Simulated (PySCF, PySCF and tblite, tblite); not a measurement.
# C6H5N: telling isomers apart by computed NMR

Aim: see whether computed shieldings tell isomers of C6H5N apart.

Computed with tblite 0.8.0 (tight binding) and PySCF 2.14.0 (DFT, with response routines of our own); each step states its level. Atoms count from 0 throughout.

## 1. The molecule as given

12 atoms, charge 0, multiplicity 1; geometry from: MMFF94s geometry. This is the first candidate.

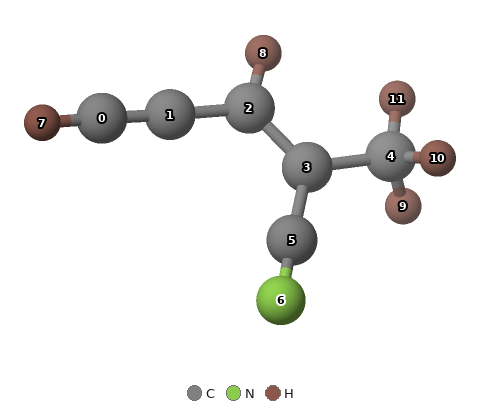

The starting geometry (carbon grey, nitrogen green, hydrogen brown), atoms numbered.

## 2. GFN2-xTB relaxation, isomer A, conformer 1

Job settings and geometry (Å):

```
{"job": {"xc": "GFN2-xTB", "basis": "xTB", "kind": "relax"}, "charge": 0, "multiplicity": 1}
C      3.041600    -0.127800     0.162600
C      1.856600    -0.355000     0.269000
C      0.482400    -0.642800     0.419700
C     -0.503400     0.138700    -0.107800
C     -1.951800    -0.227200     0.092900
C     -0.215900     1.317200    -0.845100
N     -0.005700     2.288400    -1.453100
H      4.076800     0.096500     0.060000
H      0.223400    -1.538300     0.977700
H     -2.438600    -0.375600    -0.881600
H     -2.480100     0.574300     0.613200
H     -2.084100    -1.149100     0.666400
```

The run is started by

```bash
$ OMP_NUM_THREADS=1 python ens_run.py task.json out
```

This one command runs the whole study; its stages follow in the order run.

Log:

```text
step      E/eV     max force
  0    -494.67814    2.152
  1    -494.61116    6.010
  2    -494.71749    0.617
  3    -494.72460    0.595
  4    -494.73104    0.587
  5    -494.73633    0.187
  6    -494.73768    0.098
  7    -494.73887    0.092
  8    -494.73988    0.092
  9    -494.74034    0.063
 10    -494.74058    0.060
 11    -494.74079    0.060
 12    -494.74104    0.055
 13    -494.74126    0.056
 14    -494.74143    0.036
 15    -494.74143    0.036
 16    -494.74150    0.028
 17    -494.74167    0.043
 18    -494.74166    0.096
 19    -494.74174    0.028
 20    -494.74180    0.036
 21    -494.74185    0.119
 22    -494.74192    0.069
 23    -494.74197    0.032
 24    -494.74204    0.043
 25    -494.74208    0.048
 26    -494.74216    0.030
 27    -494.74224    0.031
 28    -494.74232    0.034
 29    -494.74237    0.029
 30    -494.74240    0.016
 31    -494.74242    0.014
 32    -494.74244    0.017
 33    -494.74246    0.015
 34    -494.74248    0.016
 35    -494.74251    0.019
 36    -494.74255    0.026
 37    -494.74259    0.029
 38    -494.74262    0.017
 39    -494.74264    0.011
 40    -494.74266    0.014
 41    -494.74267    0.012
 42    -494.74268    0.009
 43    -494.74269    0.010
 44    -494.74269    0.013
 45    -494.74271    0.014
 46    -494.74271    0.008
 47    -494.74272    0.007
 48    -494.74272    0.010
 49    -494.74273    0.014
 50    -494.74274    0.012
 51    -494.74274    0.006
 52    -494.74274    0.004
```

Relaxing gained 0.065 eV and moved the atoms by 0.04 Å on average (rms).

## 3. Shieldings, isomer A, conformer 1: PBE0/pcSseg-1

Job settings and geometry (Å):

```
{"job": {"xc": "PBE0", "basis": "pcSseg-1", "kind": "nmr", "pop": true}, "charge": 0, "multiplicity": 1}
C      3.019286    -0.100128     0.146671
C      1.849178    -0.346169     0.269592
C      0.487006    -0.651062     0.424372
C     -0.505591     0.102679    -0.081614
C     -1.959234    -0.215807     0.079014
C     -0.205892     1.272836    -0.814837
N      0.009700     2.227149    -1.413674
H      4.037959     0.122931     0.034203
H      0.257008    -1.548012     0.986550
H     -2.427729    -0.338349    -0.897853
H     -2.469746     0.602620     0.587239
H     -2.090747    -1.129376     0.654310
```

Log:

```text
coarse grid: 10680 points
cycle   1  E = -285.8103357809  dE =  1.056e+00  |g| = 4.818e-01  |ddm| = 3.528e+00
cycle   2  E = -285.6763204087  dE =  1.340e-01  |g| = 9.203e-01  |ddm| = 1.447e+00
cycle   3  E = -285.8618402188  dE = -1.855e-01  |g| = 1.771e-01  |ddm| = 9.417e-01
cycle   4  E = -285.8689852002  dE = -7.145e-03  |g| = 4.641e-02  |ddm| = 1.707e-01
cycle   5  E = -285.8693068955  dE = -3.217e-04  |g| = 2.928e-02  |ddm| = 4.705e-02
cycle   6  E = -285.8695068254  dE = -1.999e-04  |g| = 5.726e-03  |ddm| = 2.485e-02
cycle   7  E = -285.8695150930  dE = -8.268e-06  |g| = 9.972e-04  |ddm| = 5.333e-03
final grid: 105104 points
cycle   8  E = -285.9125522713  dE = -2.875e-05  |g| = 5.303e-03  |ddm| = 5.453e-02
cycle   9  E = -285.9125535664  dE = -1.295e-06  |g| = 4.899e-03  |ddm| = 1.002e-02
cycle  10  E = -285.9125595390  dE = -5.973e-06  |g| = 5.689e-04  |ddm| = 4.070e-03
cycle  11  E = -285.9125596105  dE = -7.155e-08  |g| = 2.213e-04  |ddm| = 7.076e-04
cycle  12  E = -285.9125596205  dE = -9.948e-09  |g| = 1.166e-04  |ddm| = 2.568e-04
cycle  13  E = -285.9125596236  dE = -3.159e-09  |g| = 3.836e-05  |ddm| = 1.002e-04
cycle  14  E = -285.9125596240  dE = -3.279e-10  |g| = 9.598e-06  |ddm| = 3.952e-05
converged SCF energy = -285.9125596240

GIAO shielding tensors (ppm)
atom      isotropic    diamagn.    paramagn.     s11        s22        s33       span
  0 C       86.117     259.456    -173.338     32.315     41.216    184.820    152.504
  1 C      103.055     252.154    -149.099      3.237      8.549    297.378    294.141
  2 C       56.037     253.236    -197.199    -56.035     75.014    149.132    205.167
  3 C       55.653     260.467    -204.814    -63.257     76.785    153.432    216.689
  4 C      162.418     243.639     -81.220    148.172    152.045    187.038     38.866
  5 C       64.555     259.447    -194.892    -54.112    -47.084    294.861    348.973
  6 N      -63.275     341.495    -404.769   -204.115   -194.839    209.130    413.245
  7 H       28.320      34.309      -5.989     24.781     25.120     35.059     10.278
  8 H       25.494      29.881      -4.386     22.598     25.009     28.876      6.278
  9 H       29.521      26.913       2.608     25.690     27.663     35.212      9.522
 10 H       29.522      26.918       2.604     25.690     27.663     35.212      9.522
 11 H       29.793      28.533       1.260     25.882     28.662     34.835      8.953
```

It took 14 s on 1 thread of Arm Neoverse V2, shared host.

Key values: HOMO -7.44 eV, LUMO -2.07 eV; dipole 3.69 D.

The fields below are evaluated on a grid from the run's orbitals.

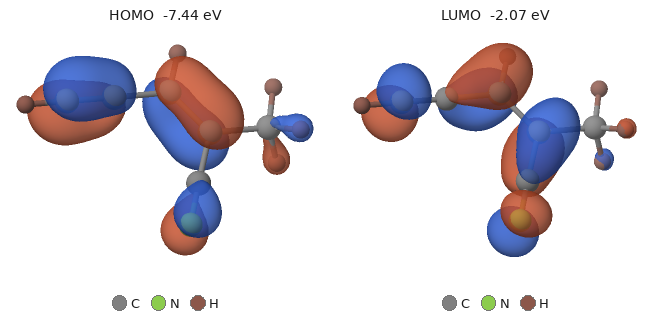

Frontier orbitals at PBE0/pcSseg-1; each surface holds 70 % of the orbital's density, blue and red mark the sign.

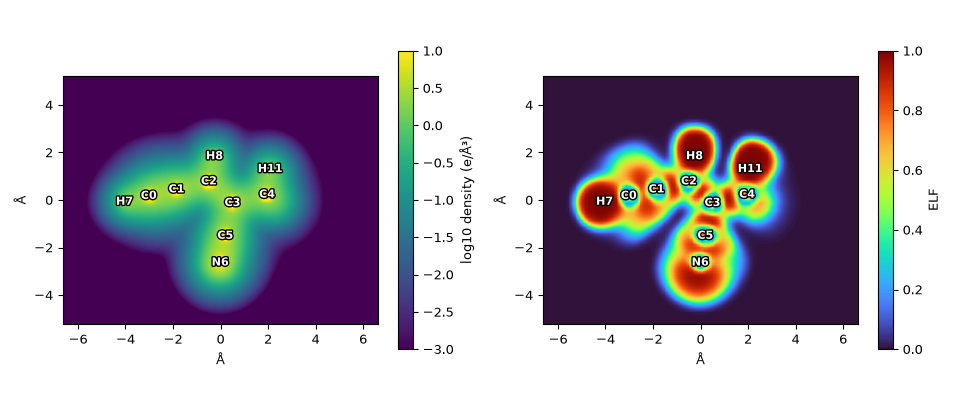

Density (left) and ELF (right) in a plane through or near 10 of the atoms.

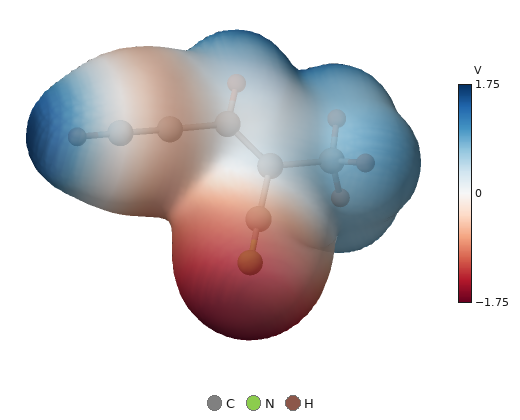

Electrostatic potential on the surface of density 0.002 e/bohr³; red is low, blue high. It runs from -1.75 V near N6 to 1.58 V near H7.

## 4. Couplings, isomer A, conformer 1: B3LYP/6-31G*+pcJ-1

The job, as its differences from that of step 3:

```diff
@@ -1,2 +1,2 @@
-{"job": {"xc": "PBE0", "basis": "pcSseg-1", "kind": "nmr", "pop": true}, "charge": 0, "multiplicity": 1}
+{"job": {"xc": "B3LYP", "basis": {"default": "6-31G*", "H": "pcJ-1"}, "nuclei": ["H", "F", "P", "Si", "B"], "kind": "j"}, "charge": 0, "multiplicity": 1}
 C      3.019286    -0.100128     0.146671
```

Log:

```text
coarse grid: 10680 points
cycle   1  E = -286.2774173137  dE =  1.032e+00  |g| = 5.252e-01  |ddm| = 4.137e+00
cycle   2  E = -286.1033500358  dE =  1.741e-01  |g| = 1.019e+00  |ddm| = 1.753e+00
cycle   3  E = -286.3358794034  dE = -2.325e-01  |g| = 2.334e-01  |ddm| = 1.242e+00
cycle   4  E = -286.3490004229  dE = -1.312e-02  |g| = 5.222e-02  |ddm| = 2.390e-01
cycle   5  E = -286.3493586445  dE = -3.582e-04  |g| = 3.657e-02  |ddm| = 6.729e-02
cycle   6  E = -286.3496823649  dE = -3.237e-04  |g| = 7.412e-03  |ddm| = 3.716e-02
cycle   7  E = -286.3496969353  dE = -1.457e-05  |g| = 9.398e-04  |ddm| = 7.722e-03
cycle   8  E = -286.3496971349  dE = -1.996e-07  |g| = 2.573e-04  |ddm| = 1.183e-03
final grid: 105104 points
cycle   9  E = -286.2966391772  dE = -2.749e-05  |g| = 4.882e-03  |ddm| = 3.313e-02
cycle  10  E = -286.2966370980  dE =  2.079e-06  |g| = 5.690e-03  |ddm| = 9.713e-03
cycle  11  E = -286.2966442760  dE = -7.178e-06  |g| = 2.592e-03  |ddm| = 6.357e-03
cycle  12  E = -286.2966458525  dE = -1.576e-06  |g| = 3.284e-04  |ddm| = 2.431e-03
cycle  13  E = -286.2966458750  dE = -2.260e-08  |g| = 1.111e-04  |ddm| = 4.327e-04
cycle  14  E = -286.2966458775  dE = -2.455e-09  |g| = 5.947e-05  |ddm| = 1.625e-04
cycle  15  E = -286.2966458785  dE = -9.824e-10  |g| = 8.323e-06  |ddm| = 6.683e-05
converged SCF energy = -286.2966458785

Indirect spin-spin couplings (Hz)
  i      j    bonds     total        FC       PSO       DSO        SD
  7 H    8 H    4     -4.455    -3.910     1.081    -1.626         -
  7 H    9 H    6     -2.446    -2.133     0.542    -0.856         -
  7 H   10 H    6     -2.447    -2.134     0.542    -0.856         -
  7 H   11 H    6     -0.356    -0.026     0.534    -0.865         -
  8 H    9 H    4     -3.569    -3.230     0.807    -1.145         -
  8 H   10 H    4     -3.570    -3.232     0.806    -1.144         -
  9 H   10 H    2    -21.499   -21.120     2.198    -2.577         -
  9 H   11 H    2    -14.066   -13.539     2.190    -2.718         -
 10 H   11 H    2    -14.077   -13.550     2.190    -2.717         -
```

Wall time 8.9 s (1 thread of Arm Neoverse V2, shared host).

This run: HOMO -6.87 eV, LUMO -1.87 eV; dipole 3.60 D.

## 5. Averages, isomer A: properties at PBE0/pcSseg-1

Job settings and geometry (Å):

```
{"job": {"study": "conf", "smiles": "C#C/C=C(/C)C#N", "search": {"seed": 9613, "n_embed": 45, "ff_keep": 10, "window": 2.5, "nmax": 6, "temps": [250, 298.15, 350], "t_ref": 298.15, "order": 0.0005}, "level": {"nmr": {"xc": "PBE0", "basis": "pcSseg-1"}, "j": {"xc": "B3LYP", "basis": {"default": "6-31G*", "H": "pcJ-1"}, "nuclei": ["H", "F", "P", "Si", "B"]}}, "kind": "conf"}, "charge": 0, "multiplicity": 1}
C      3.019286    -0.100128     0.146671
C      1.849178    -0.346169     0.269592
C      0.487006    -0.651062     0.424372
C     -0.505591     0.102679    -0.081614
C     -1.959234    -0.215807     0.079014
C     -0.205892     1.272836    -0.814837
N      0.009700     2.227149    -1.413674
H      4.037959     0.122931     0.034203
H      0.257008    -1.548012     0.986550
H     -2.427729    -0.338349    -0.897853
H     -2.469746     0.602620     0.587239
H     -2.090747    -1.129376     0.654310
```

Log:

```text
conformer  sym    E(xTB)   E(DFT)   G(298.15 K)  weight  dipole/D
    1     Cs      0.000    0.000    0.000   1.0000    3.693

mean shielding (ppm) by class
class atoms           250 K   298.15 K      350 K
  0 C  0             86.117     86.117     86.117
  1 C  1            103.055    103.055    103.055
  2 C  2             56.037     56.037     56.037
  3 C  3             55.653     55.653     55.653
  4 C  4            162.418    162.418    162.418
  5 C  5             64.555     64.555     64.555
  6 N  6            -63.275    -63.275    -63.275
  7 H  7              28.32      28.32      28.32
  8 H  8             25.494     25.494     25.494
  9 H  9,10,11       29.612     29.612     29.612
```

The search (ETKDG and KDG, MMFF94s, GFN2-xTB) embedded 45 structures, kept 1 distinct ones after the force field and 1 after xTB; 1 was carried on (window 2.5 kcal/mol at the search's own energies). Energies: PBE0/pcSseg-1 with D3(BJ).

Conformer by conformer (298 K):

```csv
no.,group,mirror pair,ΔE xTB,ΔE DFT,ΔG,weight (%),μ (D),"A, B, C (GHz)"
1,Cs,no,0.00,0.00,0.00,100.0,3.69,"4.17, 2.14, 1.43"
```

Energies in kcal/mol. ΔG holds xTB vibrations and rotation, symmetry numbers and mirror pairs.

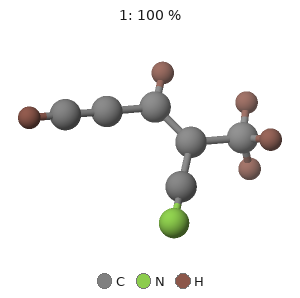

The one conformer.

Shifts against references run at the same level (13C TMS 186.9, 1H TMS 31.72, 15N NH3 267.7 ppm of shielding), by class of atoms, at 298 K:

```csv
atoms,environment,average
C3,fully substituted alkene carbon,131.3
C2,alkene CH,130.9
C5,nitrile carbon,122.4
C0,terminal alkyne carbon,100.8
C1,alkyne carbon,83.9
C4,allylic methyl carbon,24.5
H8,hydrogen on an alkene CH,6.22
H7,hydrogen on a terminal alkyne carbon,3.40
"H9, H10, H11",hydrogen on an allylic methyl carbon,2.11
N6,nitrile nitrogen,331.0
```

Couplings (Hz, B3LYP/6-31G*+pcJ-1; one pair named for each class), from conformers that hold 100 % of the weight:

```csv
pair,bonds,average
H9–H10,2,-16.6
H7–H8,4,-4.5
H8–H9,4,-2.4
```

Effective distances for nuclear Overhauser effects, ⟨r⁻⁶⟩^(−1/6) over all pairs of two classes (Å): H8···H9 2.80.

## 6. GFN2-xTB relaxation, isomer B, conformer 1

Job settings and geometry (Å):

```
{"job": {"xc": "GFN2-xTB", "basis": "xTB", "kind": "relax"}, "charge": 0, "multiplicity": 1}
C      2.755200    -0.188600     0.534400
C      1.683800     0.351700     0.331500
C      0.452200     0.989800     0.116600
C     -0.710000     0.349300    -0.140700
C     -0.858100    -1.155000    -0.195300
C     -1.896100     1.118000    -0.346500
N     -2.847700     1.753600    -0.519100
H      3.692800    -0.652200     0.712000
H      0.462000     2.078500     0.147300
H     -1.233500    -1.451500    -1.185000
H     -1.575800    -1.500300     0.549800
H      0.076300    -1.694000    -0.031000
```

Log:

```text
step      E/eV     max force
  0    -494.71196    1.398
  1    -494.67625    3.144
  2    -494.73975    0.360
  3    -494.74632    0.420
  4    -494.75246    1.194
  5    -494.76019    0.137
  6    -494.76073    0.092
  7    -494.76123    0.100
  8    -494.76145    0.056
  9    -494.76153    0.024
 10    -494.76153    0.024
 11    -494.76157    0.027
 12    -494.76164    0.082
 13    -494.76174    0.038
 14    -494.76178    0.046
 15    -494.76185    0.051
 16    -494.76197    0.024
 17    -494.76203    0.026
 18    -494.76207    0.020
 19    -494.76212    0.018
 20    -494.76216    0.017
 21    -494.76220    0.017
 22    -494.76222    0.013
 23    -494.76225    0.016
 24    -494.76228    0.019
 25    -494.76232    0.017
 26    -494.76235    0.013
 27    -494.76238    0.015
 28    -494.76240    0.019
 29    -494.76244    0.021
 30    -494.76249    0.023
 31    -494.76253    0.018
 32    -494.76255    0.008
 33    -494.76256    0.007
 34    -494.76256    0.007
 35    -494.76257    0.009
 36    -494.76257    0.007
 37    -494.76258    0.005
 38    -494.76258    0.006
 39    -494.76259    0.007
 40    -494.76259    0.007
 41    -494.76260    0.008
 42    -494.76260    0.008
 43    -494.76260    0.005
 44    -494.76261    0.004
 45    -494.76261    0.003
```

Relaxing gained 0.051 eV and moved the atoms by 0.03 Å on average (rms).

## 7. Shieldings, isomer B, conformer 1: PBE0/pcSseg-1

Job settings and geometry (Å):

```
{"job": {"xc": "PBE0", "basis": "pcSseg-1", "kind": "nmr", "pop": false}, "charge": 0, "multiplicity": 1}
C      2.728269    -0.201648     0.530987
C      1.673302     0.341981     0.337654
C      0.449606     0.992615     0.112520
C     -0.705569     0.346550    -0.132406
C     -0.852969    -1.141562    -0.200188
C     -1.881103     1.098986    -0.344881
N     -2.842694     1.700648    -0.517958
H      3.651233    -0.670976     0.699544
H      0.475834     2.074971     0.145062
H     -1.230185    -1.437374    -1.179430
H     -1.570486    -1.482172     0.546670
H      0.105960    -1.622704    -0.023602
```

Log:

```text
coarse grid: 10680 points
cycle   1  E = -285.8147188537  dE =  1.054e+00  |g| = 4.785e-01  |ddm| = 3.541e+00
cycle   2  E = -285.6879878644  dE =  1.267e-01  |g| = 9.047e-01  |ddm| = 1.336e+00
cycle   3  E = -285.8655029851  dE = -1.775e-01  |g| = 1.651e-01  |ddm| = 8.776e-01
cycle   4  E = -285.8716406397  dE = -6.138e-03  |g| = 4.347e-02  |ddm| = 1.555e-01
cycle   5  E = -285.8719698976  dE = -3.293e-04  |g| = 2.379e-02  |ddm| = 4.970e-02
cycle   6  E = -285.8720920542  dE = -1.222e-04  |g| = 7.313e-03  |ddm| = 2.136e-02
cycle   7  E = -285.8721060400  dE = -1.399e-05  |g| = 8.877e-04  |ddm| = 6.581e-03
cycle   8  E = -285.8721062198  dE = -1.797e-07  |g| = 2.833e-04  |ddm| = 1.144e-03
final grid: 105104 points
cycle   9  E = -285.9143308352  dE = -2.955e-05  |g| = 5.616e-03  |ddm| = 4.834e-02
cycle  10  E = -285.9143315349  dE = -6.997e-07  |g| = 5.443e-03  |ddm| = 1.046e-02
cycle  11  E = -285.9143388367  dE = -7.302e-06  |g| = 1.089e-03  |ddm| = 5.005e-03
cycle  12  E = -285.9143391088  dE = -2.721e-07  |g| = 3.704e-04  |ddm| = 1.062e-03
cycle  13  E = -285.9143391403  dE = -3.149e-08  |g| = 1.251e-04  |ddm| = 3.346e-04
cycle  14  E = -285.9143391431  dE = -2.875e-09  |g| = 6.409e-05  |ddm| = 1.312e-04
cycle  15  E = -285.9143391441  dE = -9.887e-10  |g| = 1.011e-05  |ddm| = 6.213e-05
converged SCF energy = -285.9143391441

GIAO shielding tensors (ppm)
atom      isotropic    diamagn.    paramagn.     s11        s22        s33       span
  0 C       81.490     258.259    -176.770     30.239     41.174    173.055    142.816
  1 C      103.640     252.218    -148.578      1.642     10.958    298.319    296.677
  2 C       55.972     255.250    -199.278    -55.785     71.914    151.788    207.573
  3 C       54.719     258.707    -203.989    -71.259     76.288    159.127    230.385
  4 C      164.915     245.165     -80.250    147.066    163.046    184.633     37.567
  5 C       62.493     259.087    -196.595    -58.523    -48.832    294.833    353.355
  6 N      -58.786     340.393    -399.180   -196.432   -193.994    214.067    410.499
  7 H       28.013      33.619      -5.606     24.706     25.084     34.249      9.543
  8 H       25.375      28.681      -3.306     22.183     25.083     28.859      6.677
  9 H       29.709      27.703       2.006     25.868     27.586     35.673      9.805
 10 H       29.709      27.709       2.001     25.870     27.585     35.673      9.803
 11 H       28.834      29.449      -0.616     23.926     29.362     33.213      9.287
```

Run time: 9 s. Hardware: 1 thread of Arm Neoverse V2, shared host.

In short: HOMO -7.53 eV, LUMO -2.17 eV; dipole 4.01 D.

## 8. Couplings, isomer B, conformer 1: B3LYP/6-31G*+pcJ-1

The job, as its differences from that of step 7:

```diff
@@ -1,2 +1,2 @@
-{"job": {"xc": "PBE0", "basis": "pcSseg-1", "kind": "nmr", "pop": false}, "charge": 0, "multiplicity": 1}
+{"job": {"xc": "B3LYP", "basis": {"default": "6-31G*", "H": "pcJ-1"}, "nuclei": ["H", "F", "P", "Si", "B"], "kind": "j"}, "charge": 0, "multiplicity": 1}
 C      2.728269    -0.201648     0.530987
```

Log:

```text
coarse grid: 10680 points
cycle   1  E = -286.2826695855  dE =  1.030e+00  |g| = 5.207e-01  |ddm| = 4.132e+00
cycle   2  E = -286.1201198873  dE =  1.625e-01  |g| = 9.966e-01  |ddm| = 1.544e+00
cycle   3  E = -286.3406047570  dE = -2.205e-01  |g| = 2.179e-01  |ddm| = 1.108e+00
cycle   4  E = -286.3519512277  dE = -1.135e-02  |g| = 4.835e-02  |ddm| = 2.188e-01
cycle   5  E = -286.3523249830  dE = -3.738e-04  |g| = 2.973e-02  |ddm| = 6.999e-02
cycle   6  E = -286.3525219533  dE = -1.970e-04  |g| = 9.557e-03  |ddm| = 3.310e-02
cycle   7  E = -286.3525469407  dE = -2.499e-05  |g| = 8.678e-04  |ddm| = 9.669e-03
cycle   8  E = -286.3525470869  dE = -1.463e-07  |g| = 4.140e-04  |ddm| = 1.327e-03
final grid: 105104 points
cycle   9  E = -286.2985915790  dE = -2.875e-05  |g| = 4.908e-03  |ddm| = 4.209e-02
cycle  10  E = -286.2985898655  dE =  1.714e-06  |g| = 5.607e-03  |ddm| = 9.860e-03
cycle  11  E = -286.2985971894  dE = -7.324e-06  |g| = 2.199e-03  |ddm| = 6.304e-03
cycle  12  E = -286.2985982785  dE = -1.089e-06  |g| = 3.713e-04  |ddm| = 2.054e-03
cycle  13  E = -286.2985983071  dE = -2.857e-08  |g| = 1.185e-04  |ddm| = 3.809e-04
cycle  14  E = -286.2985983095  dE = -2.416e-09  |g| = 7.486e-05  |ddm| = 1.796e-04
cycle  15  E = -286.2985983110  dE = -1.502e-09  |g| = 1.094e-05  |ddm| = 8.430e-05
cycle  16  E = -286.2985983110  dE = -1.023e-11  |g| = 8.172e-06  |ddm| = 1.641e-05
converged SCF energy = -286.2985983110

Indirect spin-spin couplings (Hz)
  i      j    bonds     total        FC       PSO       DSO        SD
  7 H    8 H    4     -4.490    -3.951     1.078    -1.617         -
  7 H    9 H    6     -2.136    -1.825     0.523    -0.834         -
  7 H   10 H    6     -2.137    -1.826     0.524    -0.834         -
  7 H   11 H    6     -0.210    -0.016    -0.077    -0.118         -
  8 H    9 H    4     -3.639    -3.094     1.167    -1.711         -
  8 H   10 H    4     -3.647    -3.102     1.167    -1.712         -
  8 H   11 H    4     -0.708    -0.067     1.158    -1.800         -
  9 H   10 H    2    -21.506   -21.148     2.183    -2.541         -
  9 H   11 H    2    -14.187   -13.710     2.118    -2.595         -
 10 H   11 H    2    -14.188   -13.711     2.118    -2.595         -
```

Wall time 9 s (1 thread of Arm Neoverse V2, shared host).

This run: HOMO -6.97 eV, LUMO -1.97 eV; dipole 3.92 D.

(Continued in part 2 of 2.)
